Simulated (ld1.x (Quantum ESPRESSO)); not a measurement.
# Er: generating and testing an ultrasoft potential

Task: generate the file, and judge it by its errors in other configurations, its logarithmic derivatives, its ghosts and its cutoff.

Program: ld1.x (Quantum ESPRESSO) 7.5. Reference atom: LDA (PW92), scalar-relativistic, spherical and spin-unpolarised. All values are calculated.

## Step 1: The design

Typed settings, in words:

- element: erbium (Er, Z = 68)
- type: ultrasoft
- frozen core: [Kr] 4d10 5s2
- valence charge: 20
- reference configuration: 4f12 5p6 5d0 6s0 6p0 (charge +2)
- partial waves: 6s (bound, empty): rcut 2.20, rcutus 2.70 bohr; 6s channel at 0.8 Ry: rcut 2.20, rcutus 2.70 bohr; 5p (bound): rcut 1.90, rcutus 2.35 bohr; 6p (bound, empty): rcut 1.90, rcutus 2.35 bohr; 5d (bound, empty): rcut 2.70, rcutus 3.05 bohr; 5d channel at -0.35 Ry: rcut 2.70, rcutus 3.05 bohr; 4f (bound): rcut 0.85, rcutus 1.05 bohr; 4f channel at -0.5 Ry: rcut 0.85, rcutus 1.05 bohr
- local potential: all-electron potential smoothed inside 1.75 bohr (lloc = -1)
- core correction: not asked for
- augmentation charge: built from norm-conserving waves at rcut, not smoothed further

The nodes and maxima of the atom's own shells, from an earlier all-electron run, set the scale for the radii.

All-electron outer shells of the reference configuration (LDA (PW92), scalar-relativistic, ld1.x):

```csv
shell,level (eV),outermost node (bohr),outermost maximum (bohr)
4d,-179.57,0.25,0.51
5s,-66.60,0.60,1.11
5p,-41.02,0.65,1.28
4f,-17.75,–,0.51
6s,-14.88,1.50,2.91
5d,-13.66,0.73,1.90
6p,-10.14,1.80,3.64
```

## Step 2: Generating the potential

Er.in

```
 &input
   title='Er', zed=68., rel=1, dft='PW', iswitch=3,
   config='[Xe] 4f12 5d0 6s0 6p0',
   nld=4, rlderiv=3.30, eminld=-5.0, emaxld=5.0, deld=0.02
 /
 &inputp
   pseudotype=3, tm=.true., lloc=-1, rcloc=1.75,
   nlcc=.false.,
   file_pseudopw='Er.UPF', file_wfcaegen='ae.wfc', file_wfcncgen='nc.wfc', file_beta='beta', file_chi='chi', file_wfcusgen='us.wfc'
 /
8
6S  1  0   0.00   0.00  2.20  2.70  0.0
6S  1  0   0.00   0.80  2.20  2.70  0.0
5P  2  1   6.00   0.00  1.90  2.35  0.0
6P  3  1   0.00   0.00  1.90  2.35  0.0
5D  3  2   0.00   0.00  2.70  3.05  0.0
5D  3  2   0.00  -0.35  2.70  3.05  0.0
4F  4  3  12.00   0.00  0.85  1.05  0.0
4F  4  3   0.00  -0.50  0.85  1.05  0.0
 &test
   configts(1)='4f12 5p6 5d0 6s0 6p0'
 /
```

Started as:

```bash
ld1.x < Er.in > Er.out
```

The output, Er.out (without the banner and most projector matrices):

```text
     Program LD1 v.7.5
     --------------------------- All-electron run ----------------------------

     Er
     scalar relativistic calculation

     atomic number is 68.00
     dft =PW   lsd =0 sic =0 latt =0  beta=0.20 tr2=1.0E-14
     Exchange-correlation= PW
                           (   1   4   0   0   0   0   0)
     mesh =1267 r(mesh) = 100.03222 a.u. xmin = -7.00 dx = 0.01250
     1 Ry =  13.60569312 eV, c = 137.03599908

     n l     nl                  e(Ry)          e(Ha)          e(eV)
     1 0     1S 1( 2.00)     -4214.4075     -2107.2037    -57339.9345
     2 0     2S 1( 2.00)      -708.9638      -354.4819     -9645.9438
     2 1     2P 1( 6.00)      -627.4123      -313.7061     -8536.3791
     3 0     3S 1( 2.00)      -159.6241       -79.8120     -2171.7960
     3 1     3P 1( 6.00)      -134.8200       -67.4100     -1834.3199
     4 0     4S 1( 2.00)       -32.2887       -16.1444      -439.3106
     4 1     4P 1( 6.00)       -24.1281       -12.0641      -328.2801
     3 2     3D 1(10.00)      -103.7183       -51.8591     -1411.1590
     5 0     5S 1( 2.00)        -4.8949        -2.4474       -66.5981
     5 1     5P 1( 6.00)        -3.0151        -1.5076       -41.0227
     4 2     4D 1(10.00)       -13.1982        -6.5991      -179.5707
     4 3     4F 1(12.00)        -1.3049        -0.6525       -17.7545
     5 2     5D 1( 0.00)        -1.0041        -0.5020       -13.6615
     6 0     6S 1( 0.00)        -1.0940        -0.5470       -14.8850
     6 1     6P 1( 0.00)        -0.7453        -0.3727       -10.1410

     final scf error:  4.6E-15 reached in  24 iterations

     Etot =  -26154.839323 Ry,  -13077.419661 Ha, -355854.717505 eV

     Ekin =   28353.084001 Ry,   14176.542001 Ha,  385763.360012 eV
     Encl =  -64139.252182 Ry,  -32069.626091 Ha, -872658.982320 eV
     Eh   =   10169.432616 Ry,    5084.716308 Ha,  138362.179406 eV
     Exc  =    -538.103758 Ry,    -269.051879 Ha,   -7321.274604 eV

     normalization and overlap integrals

     s(1S/1S) =  1.000000  <r> =   0.0204  <r2> =    0.0006  r(max) =   0.0128
     s(2S/2S) =  1.000000  <r> =   0.0865  <r2> =    0.0088  r(max) =   0.0728
     s(2P/2P) =  1.000000  <r> =   0.0767  <r2> =    0.0072  r(max) =   0.0596
     s(3S/3S) =  1.000000  <r> =   0.2256  <r2> =    0.0581  r(max) =   0.2081
     s(3P/3P) =  1.000000  <r> =   0.2247  <r2> =    0.0585  r(max) =   0.2030
     s(4S/4S) =  1.000000  <r> =   0.5084  <r2> =    0.2920  r(max) =   0.4750
     s(4P/4P) =  1.000000  <r> =   0.5394  <r2> =    0.3313  r(max) =   0.4931
     s(3D/3D) =  1.000000  <r> =   0.2039  <r2> =    0.0488  r(max) =   0.1662
     s(5S/5S) =  1.000000  <r> =   1.2512  <r2> =    1.7645  r(max) =   1.1113
     s(5P/5P) =  1.000000  <r> =   1.4858  <r2> =    2.5127  r(max) =   1.2751
     s(4D/4D) =  1.000000  <r> =   0.5842  <r2> =    0.3965  r(max) =   0.5120
     s(4F/4F) =  1.000000  <r> =   0.8192  <r2> =    0.9150  r(max) =   0.5056
     s(5D/5D) =  1.000000  <r> =   2.4066  <r2> =    6.8039  r(max) =   1.9022
     s(6S/6S) =  1.000000  <r> =   3.2591  <r2> =   11.8939  r(max) =   2.9095
     s(6P/6P) =  1.000000  <r> =   4.0807  <r2> =   18.7198  r(max) =   3.6437

     ------------------------ End of All-electron run ------------------------

     --------------------- Generating US pseudopotential ---------------------

      Generating local potential from pseudized AE potential:
      Matching radius rcloc =   1.7500

      Local pseudo, rcloc= 1.743 Estimated cut-off energy=     7.82 Ry

      Wfc   6S  rcut= 2.183  Using Troullier-Martins method
      Wfc-us  6S rcutus= 2.733  Estimated cut-off energy=    16.31 Ry

      Wfc   6S  rcut= 2.183  Using Troullier-Martins method
      Wfc-us  6S rcutus= 2.733  Estimated cut-off energy=     8.66 Ry

      Wfc   5P  rcut= 1.879  Using Troullier-Martins method
      Wfc-us  5P rcutus= 2.353  Estimated cut-off energy=    15.40 Ry

      Wfc   6P  rcut= 1.879  Using Troullier-Martins method
      Wfc-us  6P rcutus= 2.353  Estimated cut-off energy=    28.82 Ry

      Wfc   5D  rcut= 2.733  Using Troullier-Martins method
      Wfc-us  5D rcutus= 3.021  Estimated cut-off energy=    12.78 Ry

      Wfc   5D  rcut= 2.733  Using Troullier-Martins method
      Wfc-us  5D rcutus= 3.021  Estimated cut-off energy=    19.44 Ry

      Wfc   4F  rcut= 0.844  Using Troullier-Martins method
      Wfc-us  4F rcutus= 1.057  Estimated cut-off energy=   141.14 Ry

      Wfc   4F  rcut= 0.844  Using Troullier-Martins method
      Wfc-us  4F rcutus= 1.057  Estimated cut-off energy=   148.17 Ry

     ------------------- End of pseudopotential generation -------------------

     [... the all-electron block is printed once more ...]


     Computing logarithmic derivative in   3.31767

       Warning: n=1, l=0 expected 0 nodes, found 1
       Setting wfc to zero for this iteration
       (This warning will only be printed once per wavefunction)

       Zero norm: self consistency problem; state:  4 (l=  0, j=0.0)

       Warning: n=3, l=1 expected 1 nodes, found 2
       Setting wfc to zero for this iteration
       (This warning will only be printed once per wavefunction)

       Zero norm: self consistency problem; state:  5 (l=  1, j=0.0)
     Computing logarithmic derivative in   3.31767
     Computing the partial wave expansion
     R is outside the sphere for l=    0 j= 0.00
     R is outside the sphere for l=    0 j= 0.00
     R is outside the sphere for l=    1 j= 0.00
     R is outside the sphere for l=    1 j= 0.00
     R is outside the sphere for l=    2 j= 0.00
     R is outside the sphere for l=    2 j= 0.00
     R is outside the sphere for l=    3 j= 0.00
     R is outside the sphere for l=    3 j= 0.00

     ---------------------- Testing the pseudopotential ----------------------

     Er
     scalar relativistic calculation

     atomic number is 68.00   valence charge is 20.00
     dft =PW   lsd =0 sic =0 latt =0  beta=0.20 tr2=1.0E-14
     mesh =1267 r(mesh) = 100.03222 xmin = -7.00 dx = 0.01250

     n l     nl             e AE (Ry)        e PS (Ry)    De AE-PS (Ry)
     4 3     4F   1(12.00)       -1.30493       -1.30493        0.00000
     2 1     5P   1( 6.00)       -3.01511       -3.01511       -0.00000
     3 2     5D   1( 0.00)       -1.00410       -1.00410        0.00000
     1 0     6S   1( 0.00)       -1.09403       -1.09403        0.00000
     3 1     6P   1( 0.00)       -0.74535       -0.74535        0.00000

     eps = 2.7E-16  iter =  6

     Etot =  -26154.839323 Ry,  -13077.419661 Ha, -355854.717505 eV
     Etotps =  -313.582306 Ry,    -156.791153 Ha,   -4266.504627 eV

     Ekin =     153.393421 Ry,      76.696710 Ha,    2087.023808 eV
     Encl =    -717.529428 Ry,    -358.764714 Ha,   -9762.485202 eV
     Ehrt =     289.841780 Ry,     144.920890 Ha,    3943.498307 eV
     Ecxc =     -31.689746 Ry,     -15.844873 Ha,    -431.160966 eV
     Epseu=      -7.598332 Ry,      -3.799166 Ha,    -103.380575 eV

     ---------------------- End of pseudopotential test ----------------------
```

Run time: 2.7 s. Hardware: 1 thread of Intel Xeon Platinum 8488C, shared host. This counts the later configuration tests of the new file too.

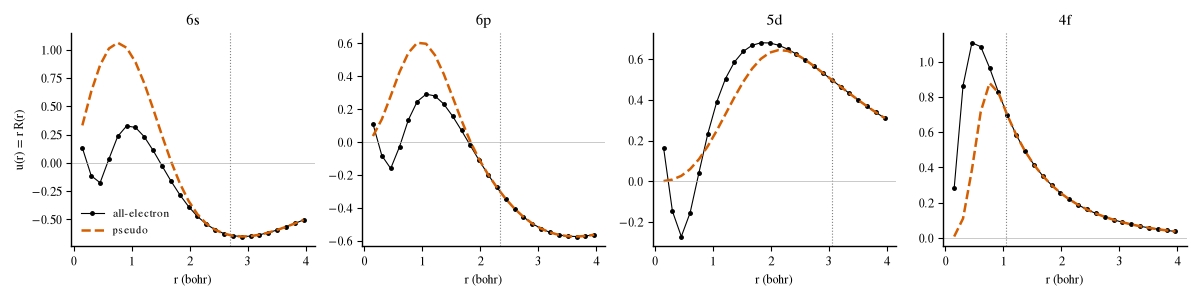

Bound waves of the atom and their pseudo partners (6s, 6p, 5d, 4f), with the matching radii dotted. The curves join 26 sampled radii, too few to resolve the innermost nodes.

## Step 3: Transferability test

Er.test.in

```
 &input
   title='Er', zed=68., rel=1, dft='PW', iswitch=2,
   config='[Xe] 4f12 5d0 6s0 6p0'
 /
 &test
   file_pseudo='Er.UPF', nconf=10,
   configts(1)='4f12 5p6 5d0 6s0 6p0',
   configts(2)='4f12 5p6 5d0 6s2 6p0',
   configts(3)='4f12 5p6 5d0 6s1 6p0',
   configts(4)='4f11 5p6 5d0 6s0 6p0',
   configts(5)='4f10 5p6 5d0 6s0 6p0',
   configts(6)='4f11 5p6 5d0 6s2 6p0',
   configts(7)='4f11 5p6 5d1 6s1 6p0',
   configts(8)='4f12 5p6 5d0.5 6s1.5 6p0',
   configts(9)='4f12 5p6 5d0 6s0 6p0', lsdts(9)=1,
   configts(10)='4f12 5p6 5d0 6s2 6p0', lsdts(10)=1
 /
```

Started as:

```bash
ld1.x < Er.test.in > Er.test.out
```

Er.test.out, the pseudopotential blocks, each with the warnings that came before it:

```text
     Warning: n=1, l=0 expected 0 nodes, found 1
     Warning: n=3, l=1 expected 1 nodes, found 2
     ---------------------- Testing the pseudopotential ----------------------

     Er
     scalar relativistic calculation

     atomic number is 68.00   valence charge is 20.00
     dft =PW   lsd =0 sic =0 latt =0  beta=0.20 tr2=1.0E-14
     mesh =1267 r(mesh) = 100.03222 xmin = -7.00 dx = 0.01250

     n l     nl             e AE (Ry)        e PS (Ry)    De AE-PS (Ry)
     4 3     4F   1(12.00)       -1.30493       -1.30493        0.00000
     2 1     5P   1( 6.00)       -3.01511       -3.01511       -0.00000
     3 2     5D   1( 0.00)       -1.00410       -1.00410        0.00000
     1 0     6S   1( 0.00)       -1.09403       -1.09403        0.00000
     3 1     6P   1( 0.00)       -0.74535       -0.74535        0.00000

     eps = 2.9E-16  iter =  6

     Etot =  -26154.839323 Ry,  -13077.419661 Ha, -355854.717507 eV
     Etotps =  -313.582306 Ry,    -156.791153 Ha,   -4266.504627 eV

     Ekin =     153.393421 Ry,      76.696710 Ha,    2087.023809 eV
     Encl =    -717.529428 Ry,    -358.764714 Ha,   -9762.485202 eV
     Ehrt =     289.841780 Ry,     144.920890 Ha,    3943.498307 eV
     Ecxc =     -31.689746 Ry,     -15.844873 Ha,    -431.160966 eV
     Epseu=      -7.598332 Ry,      -3.799166 Ha,    -103.380575 eV

     ---------------------- End of pseudopotential test ----------------------
```

9 tests gave no usable energy difference (4f12 5p6 5d0 6s2 6p0; 4f12 5p6 5d0 6s1 6p0; 4f11 5p6 5d0 6s0 6p0; 4f10 5p6 5d0 6s0 6p0; others); the test run stopped with "negative rho".

## Step 4: Logarithmic derivatives

Taken from the files of the generation run. The phase is arctan(r·u′/u) with u = r·R, unwrapped, with energies in Ry. A pole is an energy at which the radial function vanishes at the test radius. The pseudo phase is shifted by a multiple of π to meet the all-electron one at the reference energy. Levels narrower than the energy grid can be missing from the poles. Left out: s, p, d, where the overlap operator is not positive , so their phases aren't trusted. The last column is the largest difference on the grid between −1 and +1 Ry.

| channel | radius (bohr) | reference (Ry) | poles AE | poles PS | window around the reference with phases within 0.05 rad (Ry) | largest difference near zero (rad) |
| --- | --- | --- | --- | --- | --- | --- |
| f | 3.32 | -1.30 | -1.29, 1.74 | -1.29, 1.74 | below 3.7 | 0.000 |

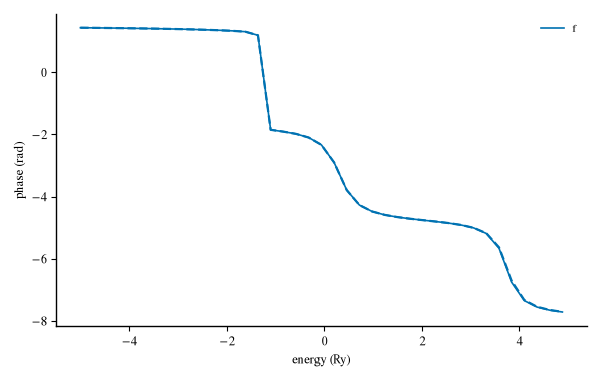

All-electron (solid) and pseudo (dashed) phases against energy.

## Step 5: Plane-wave convergence, by spherical Bessel functions

This step uses the generator's waves and projectors in a separate script. Basis: spherical Bessel functions vanishing at 20 bohr, q² up to the cutoff; potential fixed at the reference.

No cutoffs are read. The overlap operator is not positive in s, p, d (lowest eigenvalue -34.155), so the test is not defined there. The ghost test is not conclusive.

## Step 6: What came out

| quantity | value |
| --- | --- |
| cutoffs | not determined |
| bound ghosts | not determined |
| configuration tests | no usable energy difference |
| largest phase difference near zero energy, channels read | 0.000 rad |
| lowest eigenvalue of the overlap (Bessel basis) | -34.155 (d) |

What this shows: The overlap operator is not positive definite in s, p, d, so a plane-wave run would break down once the basis is large enough. The test run broke off, so later configurations gave nothing; no test gave an energy difference. No cutoffs are read. Ghosts could not be judged. Near zero energy the phases of the channels with partial waves that could be evaluated agree within 0.001 rad. These are tests on the free atom; a crystal test is still owed.
